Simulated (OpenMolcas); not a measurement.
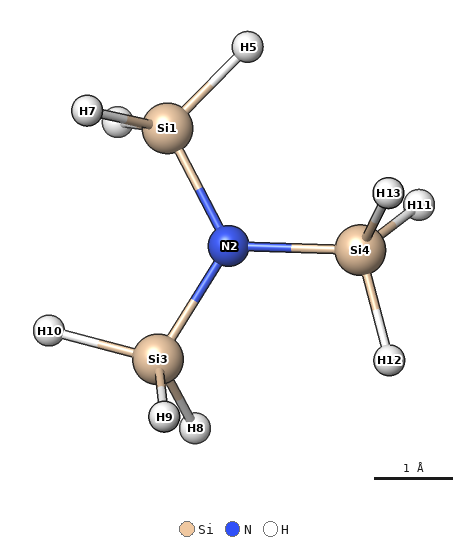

Fig. 1: The structure as given in the input (ball-and-stick view, seen at a tilt; atoms are numbered from 1 in the order of the input).

# Single-point calculation of Si$_{3}$NH$_{9}$ (charge +1) (part 1 of 2)

The run: single-point calculation of Si$_{3}$NH$_{9}$, charge +1, multiplicity 2. Method and program: HF/STO-3G, UHF (OpenMolcas 26.06).

The geometry is that of the parent species in another charge or spin state. The geometry comes from this level: PBE0-D4/def2-TZVP.

**Input file**
```
* H9NSi3 Hartree-Fock
>>> EXPORT MOLCAS_PRINT=2

&gateway
  baslib = $CurrDir
  coord
  13
  angstrom
  Si      -0.519450       1.440730      -0.815850
  N       -0.000690      -0.000090       0.000350
  Si       0.784860       0.112060       1.543580
  Si      -0.265590      -1.552910      -0.727470
  H       -1.148110       1.019270      -2.096710
  H       -1.512750       2.195720      -0.007190
  H        0.625850       2.343510      -1.105390
  H        0.020170      -0.607680       2.596110
  H        2.158120      -0.455830       1.496860
  H        0.862760       1.555850       1.894200
  H       -1.713780      -1.813530      -0.940290
  H        0.285610      -2.575110       0.202450
  H        0.422990      -1.661990      -2.040670
  basis = STO-3G
  group = NoSym

&seward

&scf
  uhf
  charge = 1
  spin = 2
  thresholds = 1e-10 1e-07 1e-07 1e-05
  prorbitals = 1 1
```

Run on 1 thread of Arm Neoverse N1, 24 GiB of memory available, shared host.

Run as:
```bash
export MOLCAS_MEM=1860
pymolcas run.input > run.log
```

**Log**
```
--- Start Module: gateway ---

                                              &GATEWAY

                       available to each process: 1.9 GB of memory, 1 thread

 Basis Set     1 Label: SI.STO-3G
 Basis set is read from library:.
 basistype.tbl is not found

 Basis Set     2 Label: N.STO-3G
 Basis set is read from library:.
 basistype.tbl is not found

 Basis Set     3 Label: SI.STO-3G
 Basis set is read from library:.
 basistype.tbl is not found

 Basis Set     4 Label: H.STO-3G
 Basis set is read from library:.
 basistype.tbl is not found

++    Symmetry information:
      ---------------------

                    Character Table for C1

                             E
                    a        1  x, y, xy, Rz, z, xz, Ry, yz, Rx, I
--

++    Basis set information:
      ----------------------

      Basis set label: SI.STO-3G.........

      Electronic valence basis set:
      ------------------
      Associated Effective Charge  14.000000 au
      Associated Actual Charge     14.000000 au
      Nuclear Model: Point charge

      Shell  nPrim  nBasis  Cartesian Spherical Contaminant
         s       9       3        X
         p       6       2        X

      Basis set label: N.STO-3G.........

      Electronic valence basis set:
      ------------------
      Associated Effective Charge   7.000000 au
      Associated Actual Charge      7.000000 au
      Nuclear Model: Point charge

      Shell  nPrim  nBasis  Cartesian Spherical Contaminant
         s       6       2        X
         p       3       1        X

      Basis set label: SI.STO-3G.........

      Electronic valence basis set:
      ------------------
      Associated Effective Charge  14.000000 au
      Associated Actual Charge     14.000000 au
      Nuclear Model: Point charge

      Shell  nPrim  nBasis  Cartesian Spherical Contaminant
         s       9       3        X
         p       6       2        X

      Basis set label: H.STO-3G.........

      Electronic valence basis set:
      ------------------
      Associated Effective Charge   1.000000 au
      Associated Actual Charge      1.000000 au
      Nuclear Model: Point charge

      Shell  nPrim  nBasis  Cartesian Spherical Contaminant
         s       3       1        X
--

++    Molecular structure info:
      -------------------------

                    ************************************************
                    **** Cartesian Coordinates / bohr, angstrom ****
                    ************************************************

     Center  Label                x              y              z                     x              y              z
        1      SI1             -0.981618       2.722585      -1.541733             -0.519450       1.440730      -0.815850
        2      N2              -0.001304      -0.000170       0.000661             -0.000690      -0.000090       0.000350
        3      SI3              1.483170       0.211763       2.916943              0.784860       0.112060       1.543580
        4      SI4             -0.501892      -2.934575      -1.374719             -0.265590      -1.552910      -0.727470
        5      H5              -2.169613       1.926141      -3.962208             -1.148110       1.019270      -2.096710
        6      H6              -2.858683       4.149309      -0.013587             -1.512750       2.195720      -0.007190
        7      H7               1.182685       4.428592      -2.088884              0.625850       2.343510      -1.105390
        8      H8               0.038116      -1.148349       4.905937              0.020170      -0.607680       2.596110
        9      H9               4.078256      -0.861394       2.828655              2.158120      -0.455830       1.496860
       10      H10              1.630380       2.940130       3.579519              0.862760       1.555850       1.894200
       11      H11             -3.238575      -3.427075      -1.776891             -1.713780      -1.813530      -0.940290
       12      H12              0.539725      -4.866253       0.382575              0.285610      -2.575110       0.202450
       13      H13              0.799335      -3.140706      -3.856307              0.422990      -1.661990      -2.040670

                    ***************************************
                    *    InterNuclear Distances / bohr    *
                    ***************************************

               1 SI1           2 N2            3 SI3           4 SI4           5 H5            6 H6
    1 SI1      0.000000
    2 N2       3.279237        0.000000
    3 SI3      5.679719        3.279220        0.000000
    4 SI4      5.679920        3.279175        5.679637        0.000000
    5 H5       2.811468        4.910863        7.975252        5.753516        0.000000
    6 H6       2.809652        5.038154        6.553165        7.588712        4.583547        0.000000
    7 H7       2.809634        5.038052        6.552118        7.587098        4.583613        4.551650
    8 H8       7.589231        5.038015        2.809659        6.552011        9.642123        7.788347
    9 H9       7.586009        5.038062        2.809613        6.553182        9.639608        9.017018
   10 H10      5.753007        4.910803        2.811524        7.975163        8.505632        5.875731
   11 H11      6.554958        5.038183        7.587364        2.809578        5.880069        7.788142
   12 H12      7.975456        4.910940        5.753204        2.811482        8.506131        9.642950
   13 H13      6.550361        5.037876        7.588386        2.809620        5.873569        9.016203

               7 H7            8 H8            9 H9           10 H10          11 H11          12 H12
    7 H7       0.000000
    8 H8       9.018860        0.000000
    9 H9       7.781419        4.551942        0.000000
   10 H10      5.877648        4.583705        4.583392        0.000000
   11 H11      9.019777        7.783924        9.018303        9.640495        0.000000
   12 H12      9.639276        5.876668        5.877364        8.505857        4.583674        0.000000
   13 H13      7.782353        9.018086        7.786868        9.641510        4.550901        4.583998

              13 H13
   13 H13      0.000000

                    *******************************************
                    *    InterNuclear Distances / angstrom    *
                    *******************************************

               1 SI1           2 N2            3 SI3           4 SI4           5 H5            6 H6
    1 SI1      0.000000
    2 N2       1.735297        0.000000
    3 SI3      3.005578        1.735288        0.000000
    4 SI4      3.005684        1.735265        3.005535        0.000000
    5 H5       1.487765        2.598717        4.220322        3.044630        0.000000
    6 H6       1.486804        2.666076        3.467786        4.015774        2.425508        0.000000
    7 H7       1.486794        2.666022        3.467232        4.014919        2.425543        2.408629
    8 H8       4.016048        2.666003        1.486807        3.467175        5.102392        4.121416
    9 H9       4.014343        2.666027        1.486783        3.467794        5.101061        4.771600
   10 H10      3.044360        2.598685        1.487794        4.220274        4.500986        3.109303
   11 H11      3.468734        2.666092        4.015060        1.486765        3.111599        4.121307
   12 H12      4.220430        2.598757        3.044464        1.487772        4.501251        5.102829
   13 H13      3.466302        2.665929        4.015601        1.486787        3.108159        4.771169

               7 H7            8 H8            9 H9           10 H10          11 H11          12 H12
    7 H7       0.000000
    8 H8       4.772575        0.000000
    9 H9       4.117749        2.408784        0.000000
   10 H10      3.110317        2.425592        2.425426        0.000000
   11 H11      4.773061        4.119075        4.772280        5.101531        0.000000
   12 H12      5.100885        3.109799        3.110167        4.501105        2.425576        0.000000
   13 H13      4.118244        4.772165        4.120633        5.102068        2.408233        2.425747

              13 H13
   13 H13      0.000000

                    **************************************
                    *    Valence Bond Angles / degree    *
                    **************************************
                          Atom centers                 Phi
                      5 H5       1 SI1      6 H6       109.26
                      5 H5       1 SI1      7 H7       109.26
                      6 H6       1 SI1      7 H7       108.19
                      8 H8       3 SI3      9 H9       108.20
                      8 H8       3 SI3     10 H10      109.26
                      9 H9       3 SI3     10 H10      109.25
                     11 H11      4 SI4     12 H12      109.26
                     11 H11      4 SI4     13 H13      108.17
                     12 H12      4 SI4     13 H13      109.27
--

            Nuclear Potential Energy            292.48626248 au

--- Stop Module: gateway /rc=_RC_ALL_IS_WELL_ ---

--- Start Module: seward ---

                                              &SEWARD

                       available to each process: 1.9 GB of memory, 1 thread

               SEWARD will generate:
                  Multipole Moment integrals up to order  2
                  Kinetic Energy integrals
                  Nuclear Attraction integrals (point charge)
                  One-Electron Hamiltonian integrals
                  Velocity integrals
                  Orbital angular momentum around ( -0.0002  -0.0001   0.0002 )
                  Velocity quadrupole around ( -0.0002  -0.0001   0.0002 )
                  Two-Electron Repulsion integrals

                   Integrals are discarded if absolute value <: 1.00E-14
                   Integral cutoff threshold is set to       <: 1.00E-16

            Nuclear Potential Energy            292.48626248 au

      Basis set specifications :
      Symmetry species         a
      Basis functions           41

--- Stop Module: seward /rc=_RC_ALL_IS_WELL_ ---
--- Module seward spent 1 second ---

--- Start Module: scf ---

                                                &SCF

                       available to each process: 1.9 GB of memory, 1 thread

++    Input section:
      --------------

      Header of the integral files:

      Cartesian coordinates in angstrom:
      -----------------------------------------------------
      No.  Label        X            Y            Z
      -----------------------------------------------------
       1   SI1       -0.51945000   1.44073000  -0.81585000
       2   N2        -0.00069000  -0.00009000   0.00035000
       3   SI3        0.78486000   0.11206000   1.54358000
       4   SI4       -0.26559000  -1.55291000  -0.72747000
       5   H5        -1.14811000   1.01927000  -2.09671000
       6   H6        -1.51275000   2.19572000  -0.00719000
       7   H7         0.62585000   2.34351000  -1.10539000
       8   H8         0.02017000  -0.60768000   2.59611000
       9   H9         2.15812000  -0.45583000   1.49686000
      10   H10        0.86276000   1.55585000   1.89420000
      11   H11       -1.71378000  -1.81353000  -0.94029000
      12   H12        0.28561000  -2.57511000   0.20245000
      13   H13        0.42299000  -1.66199000  -2.04067000
      -----------------------------------------------------
      Nuclear repulsion energy =  292.48626248
--

++    Orbital specifications:
      -----------------------

      Symmetry species               1
                                     a
      Frozen orbitals                0
      Start temperature = 0.500
      End temperature   = 0.010
      Temperature Factor= 0.460
      Deleted orbitals               0
      Total number of orbitals      41
      Number of basis functions     41
--

      Molecular charge                           1.000

++    Optimization specifications:
      ----------------------------

      SCF Algorithm: Conventional USCF
      D(i)-D(i-1) density differences are used
      Number of density matrices in core                 5
      Maximum number of NDDO SCF iterations            400
      Maximum number of HF SCF iterations              400
      Threshold for SCF energy change             1.00E-10
      Threshold for density matrix                1.00E-07
      Threshold for Fock matrix                   1.00E-07
      Threshold for linear dependence             1.00E-09
      Threshold at which DIIS is turned on        1.50E-01
      Maximum depth in the DIIS procedure                5
      Maximum depth in the BFGS Hessian update          30
      Threshold at which QNR/C2DIIS is turned on  7.50E-02
      Threshold for Norm(delta) (QNR/C2DIIS)      1.00E-05
      All orbitals punched on: UHFORB
--

      Input vectors read from INPORB
      Orbital file label: *Guess orbitals

++ Convergence information
                               UHF SCF        iterations: Energy and convergence statistics
```

Timing: the OpenMolcas run behind this (13 atoms in its input) took 3.6 s of wall time on one thread of Arm Neoverse N1. The machine was shared, so the time is rough.
